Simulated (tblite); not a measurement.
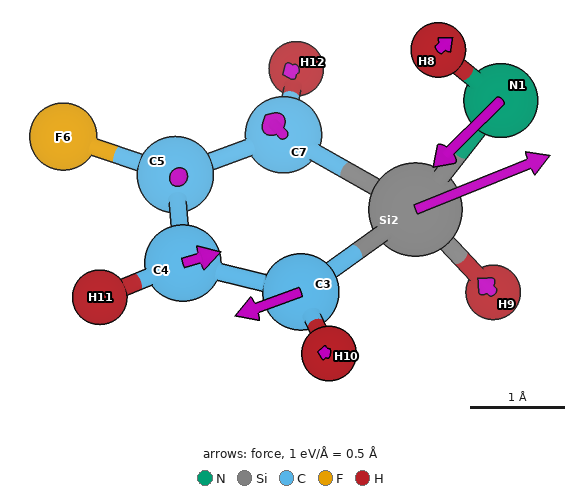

Starting geometry of C4H5FNSi (multiplicity 2) with the computed forces as purple arrows. The picture is a ball-and-stick view, seen from a free direction.

The calculation used GFN2-xTB geometry optimisation, gas phase in tblite. 

Q: What follows when this structure is relaxed?

A: It isn't relaxed: the largest force vector, on Si2, is 3.16 eV/Å. The final displacements have little in common with the starting forces (cosine between the two patterns 0.26). Over 50 geometry steps the energy falls by 7.16 kcal/mol. The atom that moves furthest after the best rigid fit is H8 (0.42 Å). Largest moves by element: H 0.42 Å, N 0.28 Å, Si 0.13 Å, F 0.13 Å, C 0.08 Å. Among the contacts that change: Si2–C3 1.853 → 1.951 Å, N1–Si2 1.750 → 1.657 Å, Si2–C7 1.860 → 1.896 Å, Si2–H9 1.486 → 1.457 Å. Among the angles between lasting bonds that change: Si2–N1–H8 106.9° → 123.4°, N1–Si2–C7 111.4° → 125.5°, N1–Si2–C3 111.3° → 103.4°. Among other motions, torsion angles change about N1–Si2 by about 30°.

Cost: the GFN2-xTB geometry optimisation behind this (12 atoms in its input) needed 0.25 s on one thread of Arm Neoverse V2, with a peak memory of 0.18 GiB. The host was shared, so the time is rough.
